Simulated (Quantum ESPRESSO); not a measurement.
# W(100), stepped through the number of layers, part 4 of 7

Aim: how the results for W(100) change with the number of layers.

Quantum ESPRESSO 7.5; plane-wave DFT, PBE, GBRV ultrasoft pseudopotentials.

So far. Step 5 (Self-consistent run, 4 layers): The vacuum levels are read from the outermost 0.7 Å of the cell on either side. Step 5 (Self-consistent run, 4 layers): Inside the slab this potential holds the local part of the pseudopotentials, which can be repulsive at the nuclei; only its value in the vacuum has a meaning of its own.

## (6) Relaxing the ions, 5 layers

System of this step: W(100), 5 layers. The cell holds 5 atoms: 5 W. Its edges and angles: a = 3.182 Å, b = 3.182 Å, c = 22.476 Å, α = 90.0°, β = 90.0°, γ = 90.0°. It derives from W. Vacuum lies along c.

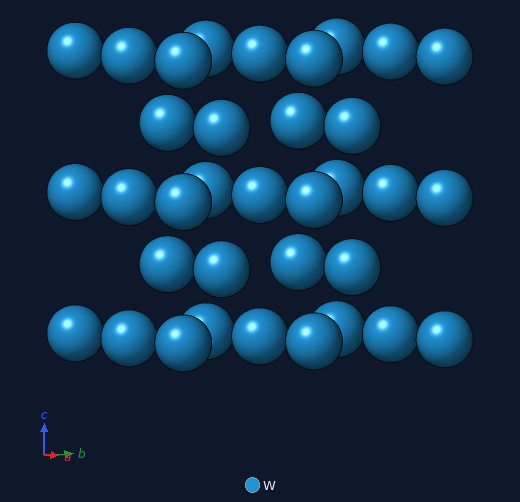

The cell of this step (tungsten blue). 2×2×1 cells are drawn. Some periodic images of atoms are drawn too.

The input, m1.relax.in:

```
&control
  prefix = 'm1.relax'
  outdir = './out'
  pseudo_dir = './pseudo'
  nstep = 40
  forc_conv_thr = 0.001
  calculation = 'relax'
/
&system
  ibrav = 0
  nat = 5
  ntyp = 1
  ecutwfc = 40
  ecutrho = 200
  occupations = 'smearing'
  smearing = 'mv'
  degauss = 0.02
/
&electrons
  conv_thr = 1e-08
  mixing_beta = 0.4
  electron_maxstep = 120
  mixing_mode = 'local-TF'
/
&ions
/
ATOMIC_SPECIES
  W   183.8400  w_pbe_v1.2.uspp.F.UPF
CELL_PARAMETERS angstrom
  3.18214897600000 0.00000000000000 0.00000000000000
  0.00000000000000 3.18214897600000 0.00000000000000
  0.00000000000000 0.00000000000000 22.47644466592405
ATOMIC_POSITIONS crystal
  W   0.000000000000 0.000000000000 0.358422939068
  W   0.500000000000 0.500000000000 0.429211469534
  W   0.000000000000 0.000000000000 0.500000000000 0 0 0
  W   0.500000000000 0.500000000000 0.570788530466
  W   0.000000000000 0.000000000000 0.641577060932
K_POINTS automatic
  10 10 1 0 0 0
```

Command:

```
$ OMP_NUM_THREADS=1 mpirun -n 4 pw.x -nk 4 -in m1.relax.in > m1.relax.out
```

The log of the run:

```text
[banner, memory and clock lines left out]
Program PWSCF v.7.5 starts
[...]
Message from routine setup:
[...]
number of electrons       =        70.00
     number of Kohn-Sham states=           42
     kinetic-energy cutoff     =      40.0000  Ry
     charge density cutoff     =     200.0000  Ry
[...]
number of k points=    21  Marzari-Vanderbilt smearing, width (Ry)=  0.0200
[...]
Dense  grid:    73439 G-vectors     FFT dimensions: (  27,  27, 192)
[...]
negative rho (up, down):  3.148E-01 0.000E+00
     Starting wfcs are   65 randomized atomic wfcs
[...]
negative rho (up, down):  3.139E-01 0.000E+00
[...]
estimated scf accuracy    <       2.05582853 Ry
[...]
negative rho (up, down):  3.163E-01 0.000E+00
[...]
estimated scf accuracy    <       0.89093431 Ry
[...]
negative rho (up, down):  3.222E-01 0.000E+00
[...]
estimated scf accuracy    <       0.07216467 Ry
[...]
negative rho (up, down):  3.278E-01 0.000E+00
[...]
estimated scf accuracy    <       0.06922546 Ry
[...]
negative rho (up, down):  3.252E-01 0.000E+00
[...]
estimated scf accuracy    <       0.00961678 Ry
[...]
negative rho (up, down):  3.271E-01 0.000E+00
[...]
estimated scf accuracy    <       0.01787105 Ry
[...]
negative rho (up, down):  3.277E-01 0.000E+00
[...]
estimated scf accuracy    <       0.01372419 Ry
[...]
negative rho (up, down):  3.255E-01 0.000E+00
[...]
estimated scf accuracy    <       0.00606239 Ry
[...]
negative rho (up, down):  3.257E-01 0.000E+00
[...]
estimated scf accuracy    <       0.00140556 Ry
[...]
negative rho (up, down):  3.276E-01 0.000E+00
[...]
estimated scf accuracy    <       0.00069932 Ry
[...]
negative rho (up, down):  3.266E-01 0.000E+00
[...]
estimated scf accuracy    <       0.00027649 Ry
[...]
negative rho (up, down):  3.265E-01 0.000E+00
[...]
estimated scf accuracy    <       0.00002046 Ry
[...]
negative rho (up, down):  3.264E-01 0.000E+00
[...]
estimated scf accuracy    <       0.00000424 Ry
[...]
negative rho (up, down):  3.264E-01 0.000E+00
[...]
estimated scf accuracy    <       0.00000403 Ry
[...]
negative rho (up, down):  3.263E-01 0.000E+00
[...]
estimated scf accuracy    <       0.00000004 Ry
[...]
negative rho (up, down):  3.263E-01 0.000E+00
[...]
estimated scf accuracy    <       0.00000010 Ry
[...]
negative rho (up, down):  3.264E-01 0.000E+00
[...]
estimated scf accuracy    <       0.00000013 Ry
[...]
negative rho (up, down):  3.264E-01 0.000E+00
[...]
estimated scf accuracy    <       0.00000040 Ry
[...]
negative rho (up, down):  3.264E-01 0.000E+00
[...]
estimated scf accuracy    <       0.00000040 Ry
[...]
negative rho (up, down):  3.264E-01 0.000E+00
[...]
estimated scf accuracy    <       0.00000047 Ry
[...]
negative rho (up, down):  3.264E-01 0.000E+00
[...]
estimated scf accuracy    <       0.00000013 Ry
[...]
negative rho (up, down):  3.264E-01 0.000E+00
[...]
estimated scf accuracy    <       0.00000025 Ry
[...]
negative rho (up, down):  3.264E-01 0.000E+00
[...]
estimated scf accuracy    <       0.00000014 Ry
[...]
negative rho (up, down):  3.263E-01 0.000E+00
[...]
estimated scf accuracy    <       0.00000002 Ry
[...]
negative rho (up, down):  3.263E-01 0.000E+00
[...]
the Fermi energy is     5.2261 ev
!    total energy              =    -795.28619152 Ry
     estimated scf accuracy    <          2.3E-09 Ry
     smearing contrib. (-TS)   =      -0.00121379 Ry
     internal energy E=F+TS    =    -795.28497774 Ry
[...]
one-electron contribution =   -5147.03178189 Ry
     hartree contribution      =    2571.56234001 Ry
     xc contribution           =    -205.61862801 Ry
     ewald contribution        =    1985.80309216 Ry
     convergence has been achieved in  25 iterations
     negative rho (up, down):  3.263E-01 0.000E+00
[...]
Total force =     0.129352     Total SCF correction =     0.000216
[...]
negative rho (up, down):  3.339E-01 0.000E+00
[...]
negative rho (up, down):  3.344E-01 0.000E+00
[...]
estimated scf accuracy    <       0.00935487 Ry
[...]
negative rho (up, down):  3.348E-01 0.000E+00
[...]
estimated scf accuracy    <       0.00179082 Ry
[...]
negative rho (up, down):  3.348E-01 0.000E+00
[...]
estimated scf accuracy    <       0.00028352 Ry
[...]
negative rho (up, down):  3.349E-01 0.000E+00
[...]
estimated scf accuracy    <       0.00011291 Ry
[...]
negative rho (up, down):  3.349E-01 0.000E+00
[...]
estimated scf accuracy    <       0.00000764 Ry
[...]
negative rho (up, down):  3.350E-01 0.000E+00
[...]
estimated scf accuracy    <       0.00000228 Ry
[...]
negative rho (up, down):  3.351E-01 0.000E+00
[...]
estimated scf accuracy    <       0.00000252 Ry
[...]
negative rho (up, down):  3.352E-01 0.000E+00
[...]
estimated scf accuracy    <       0.00000073 Ry
[...]
negative rho (up, down):  3.352E-01 0.000E+00
[...]
estimated scf accuracy    <       0.00000008 Ry
[...]
negative rho (up, down):  3.352E-01 0.000E+00
[...]
estimated scf accuracy    <       0.00000012 Ry
[...]
negative rho (up, down):  3.352E-01 0.000E+00
[...]
estimated scf accuracy    <       0.00000001 Ry
[...]
negative rho (up, down):  3.352E-01 0.000E+00
[...]
the Fermi energy is     5.2516 ev
!    total energy              =    -795.29931159 Ry
     estimated scf accuracy    <          1.2E-09 Ry
     smearing contrib. (-TS)   =      -0.00072534 Ry
     internal energy E=F+TS    =    -795.29858626 Ry
[...]
one-electron contribution =   -5169.67209901 Ry
     hartree contribution      =    2582.96295273 Ry
     xc contribution           =    -205.68092164 Ry
     ewald contribution        =    1997.09148166 Ry
     convergence has been achieved in  12 iterations
     negative rho (up, down):  3.352E-01 0.000E+00
[...]
Total force =     0.073872     Total SCF correction =     0.000202
[...]
negative rho (up, down):  3.319E-01 0.000E+00
[...]
negative rho (up, down):  3.324E-01 0.000E+00
[...]
estimated scf accuracy    <       0.00519353 Ry
[...]
negative rho (up, down):  3.328E-01 0.000E+00
[...]
estimated scf accuracy    <       0.00132461 Ry
[...]
negative rho (up, down):  3.328E-01 0.000E+00
[...]
estimated scf accuracy    <       0.00021813 Ry
[...]
negative rho (up, down):  3.329E-01 0.000E+00
[...]
negative rho (up, down):  3.334E-01 0.000E+00
[...]
estimated scf accuracy    <       0.00005477 Ry
[...]
negative rho (up, down):  3.335E-01 0.000E+00
[...]
estimated scf accuracy    <       0.00001518 Ry
[...]
negative rho (up, down):  3.334E-01 0.000E+00
[...]
estimated scf accuracy    <       0.00000196 Ry
[...]
negative rho (up, down):  3.335E-01 0.000E+00
[...]
estimated scf accuracy    <       0.00000206 Ry
[...]
negative rho (up, down):  3.336E-01 0.000E+00
[...]
estimated scf accuracy    <       0.00000034 Ry
[...]
negative rho (up, down):  3.336E-01 0.000E+00
[...]
estimated scf accuracy    <       0.00000027 Ry
[...]
negative rho (up, down):  3.336E-01 0.000E+00
[...]
estimated scf accuracy    <       0.00000039 Ry
[...]
negative rho (up, down):  3.336E-01 0.000E+00
[...]
estimated scf accuracy    <       0.00000002 Ry
[...]
negative rho (up, down):  3.336E-01 0.000E+00
[...]
estimated scf accuracy    <          2.5E-09 Ry
[...]
negative rho (up, down):  3.336E-01 0.000E+00
[...]
estimated scf accuracy    <          3.9E-09 Ry
[...]
negative rho (up, down):  3.336E-01 0.000E+00
[...]
the Fermi energy is     5.2630 ev
!    total energy              =    -795.30633324 Ry
     estimated scf accuracy    <          1.9E-09 Ry
     smearing contrib. (-TS)   =       0.00003333 Ry
     internal energy E=F+TS    =    -795.30636657 Ry
[...]
one-electron contribution =   -5229.63136822 Ry
     hartree contribution      =    2613.02843062 Ry
     xc contribution           =    -205.80450975 Ry
     ewald contribution        =    2027.10108078 Ry
     convergence has been achieved in  13 iterations
     negative rho (up, down):  3.336E-01 0.000E+00
[...]
Total force =     0.022812     Total SCF correction =     0.000307
[...]
negative rho (up, down):  3.359E-01 0.000E+00
[...]
negative rho (up, down):  3.361E-01 0.000E+00
[...]
estimated scf accuracy    <       0.00393598 Ry
[...]
negative rho (up, down):  3.363E-01 0.000E+00
[...]
estimated scf accuracy    <       0.00082223 Ry
[...]
negative rho (up, down):  3.363E-01 0.000E+00
[...]
estimated scf accuracy    <       0.00004363 Ry
[...]
negative rho (up, down):  3.363E-01 0.000E+00
[...]
estimated scf accuracy    <       0.00001347 Ry
[...]
negative rho (up, down):  3.363E-01 0.000E+00
[...]
estimated scf accuracy    <       0.00000908 Ry
[...]
negative rho (up, down):  3.363E-01 0.000E+00
[...]
estimated scf accuracy    <       0.00000070 Ry
[...]
negative rho (up, down):  3.364E-01 0.000E+00
[...]
estimated scf accuracy    <       0.00000230 Ry
[...]
negative rho (up, down):  3.364E-01 0.000E+00
[...]
estimated scf accuracy    <       0.00000352 Ry
[...]
negative rho (up, down):  3.365E-01 0.000E+00
[...]
estimated scf accuracy    <       0.00000330 Ry
[...]
negative rho (up, down):  3.365E-01 0.000E+00
[...]
estimated scf accuracy    <       0.00000021 Ry
[...]
negative rho (up, down):  3.365E-01 0.000E+00
[...]
estimated scf accuracy    <       0.00000005 Ry
[...]
negative rho (up, down):  3.365E-01 0.000E+00
[...]
estimated scf accuracy    <          4.3E-09 Ry
[...]
negative rho (up, down):  3.365E-01 0.000E+00
[...]
the Fermi energy is     5.2624 ev
!    total energy              =    -795.30704451 Ry
     estimated scf accuracy    <          2.5E-10 Ry
     smearing contrib. (-TS)   =       0.00006714 Ry
     internal energy E=F+TS    =    -795.30711165 Ry
[...]
one-electron contribution =   -5256.84149442 Ry
     hartree contribution      =    2626.64225598 Ry
     xc contribution           =    -205.83849236 Ry
     ewald contribution        =    2040.73061915 Ry
     convergence has been achieved in  13 iterations
     negative rho (up, down):  3.365E-01 0.000E+00
[...]
Total force =     0.021268     Total SCF correction =     0.000101
[...]
negative rho (up, down):  3.343E-01 0.000E+00
[...]
negative rho (up, down):  3.344E-01 0.000E+00
[...]
estimated scf accuracy    <       0.01063330 Ry
[...]
negative rho (up, down):  3.346E-01 0.000E+00
[...]
estimated scf accuracy    <       0.00173460 Ry
[...]
negative rho (up, down):  3.346E-01 0.000E+00
[...]
estimated scf accuracy    <       0.00006471 Ry
[...]
negative rho (up, down):  3.346E-01 0.000E+00
[...]
estimated scf accuracy    <       0.00001862 Ry
[...]
negative rho (up, down):  3.346E-01 0.000E+00
[...]
estimated scf accuracy    <       0.00003054 Ry
[...]
negative rho (up, down):  3.346E-01 0.000E+00
[...]
estimated scf accuracy    <       0.00000243 Ry
[...]
negative rho (up, down):  3.347E-01 0.000E+00
[...]
estimated scf accuracy    <       0.00000673 Ry
[...]
negative rho (up, down):  3.347E-01 0.000E+00
[...]
estimated scf accuracy    <       0.00000651 Ry
[...]
negative rho (up, down):  3.348E-01 0.000E+00
[...]
estimated scf accuracy    <       0.00000536 Ry
[...]
negative rho (up, down):  3.348E-01 0.000E+00
[...]
estimated scf accuracy    <       0.00000018 Ry
[...]
negative rho (up, down):  3.348E-01 0.000E+00
[...]
estimated scf accuracy    <       0.00000003 Ry
[...]
negative rho (up, down):  3.348E-01 0.000E+00
[...]
estimated scf accuracy    <          4.9E-09 Ry
[...]
negative rho (up, down):  3.348E-01 0.000E+00
[...]
estimated scf accuracy    <          2.3E-09 Ry
[...]
negative rho (up, down):  3.348E-01 0.000E+00
[...]
estimated scf accuracy    <          1.7E-09 Ry
[...]
negative rho (up, down):  3.348E-01 0.000E+00
[...]
the Fermi energy is     5.2620 ev
!    total energy              =    -795.30777792 Ry
     estimated scf accuracy    <          4.3E-12 Ry
     smearing contrib. (-TS)   =       0.00004348 Ry
     internal energy E=F+TS    =    -795.30782141 Ry
[...]
one-electron contribution =   -5292.28679377 Ry
     hartree contribution      =    2644.37437310 Ry
     xc contribution           =    -205.87472156 Ry
     ewald contribution        =    2058.47932082 Ry
     convergence has been achieved in  15 iterations
     negative rho (up, down):  3.348E-01 0.000E+00
[...]
Total force =     0.013628     Total SCF correction =     0.000006
[...]
negative rho (up, down):  3.315E-01 0.000E+00
[...]
negative rho (up, down):  3.315E-01 0.000E+00
[...]
estimated scf accuracy    <       0.00605585 Ry
[...]
negative rho (up, down):  3.315E-01 0.000E+00
[...]
estimated scf accuracy    <       0.00111712 Ry
[...]
negative rho (up, down):  3.316E-01 0.000E+00
[...]
estimated scf accuracy    <       0.00004450 Ry
[...]
negative rho (up, down):  3.316E-01 0.000E+00
[...]
estimated scf accuracy    <       0.00001245 Ry
[...]
negative rho (up, down):  3.316E-01 0.000E+00
[...]
estimated scf accuracy    <       0.00004043 Ry
[...]
negative rho (up, down):  3.316E-01 0.000E+00
[...]
estimated scf accuracy    <       0.00000245 Ry
[...]
negative rho (up, down):  3.316E-01 0.000E+00
[...]
estimated scf accuracy    <       0.00000135 Ry
[...]
negative rho (up, down):  3.316E-01 0.000E+00
[...]
estimated scf accuracy    <       0.00000548 Ry
[...]
negative rho (up, down):  3.317E-01 0.000E+00
[...]
estimated scf accuracy    <       0.00000270 Ry
[...]
negative rho (up, down):  3.317E-01 0.000E+00
[...]
estimated scf accuracy    <       0.00000073 Ry
[...]
negative rho (up, down):  3.317E-01 0.000E+00
[...]
estimated scf accuracy    <       0.00000027 Ry
[...]
negative rho (up, down):  3.317E-01 0.000E+00
[...]
estimated scf accuracy    <       0.00000002 Ry
[...]
negative rho (up, down):  3.317E-01 0.000E+00
[...]
estimated scf accuracy    <          1.8E-09 Ry
[...]
negative rho (up, down):  3.317E-01 0.000E+00
[...]
```

Elapsed: 12 min, on 4 MPI ranks of Arm Neoverse N1, shared host; peak memory 0.91 GiB; 50 min of CPU time.

The steps of the relaxation:

```
step  energy less that of the first step (eV)  largest force (eV/Å)
   1                                   0.0000                1.7136
   2                                  -0.1785                1.1380
   3                                  -0.2586                0.5128
   4                                  -0.2740                0.3572
   5                                  -0.2837                0.3822
   6                                  -0.2937                0.2449
   7                                  -0.2969                0.0354
   8                                  -0.2970                0.0092
```

The atoms that moved most (Å):

```
atom     dx     dy      dz  length
  W5  0.000  0.000  -0.144   0.144
  W1  0.000  0.000   0.144   0.144
  W2  0.000  0.000  -0.025   0.025
  W4  0.000  0.000   0.025   0.025
```

The relaxation lowers the energy by 59 meV an atom. On the free atoms the largest force ends at 0.009 eV/Å.

Read from the output:

- free energy: -10820.7169 eV
- Fermi energy: 5.261 eV

(Part 4 of 7 ends here.)

[Logs are printed without paths, hosts, clocks, repeated set-up lines and the standing remarks that a program may print on its own settings, such as how far it seeks lower states.]

[Hosts, paths, dates, database ids (printed as entryN), source tags and the programs' standing remarks are cut or masked in the printed files.]

[Maps of the electrostatic potential energy from the unnamed code leave out the sawtooth potential of an applied field or a dipole correction, so their vacuum need not be flat; planar profiles and work functions include it.]
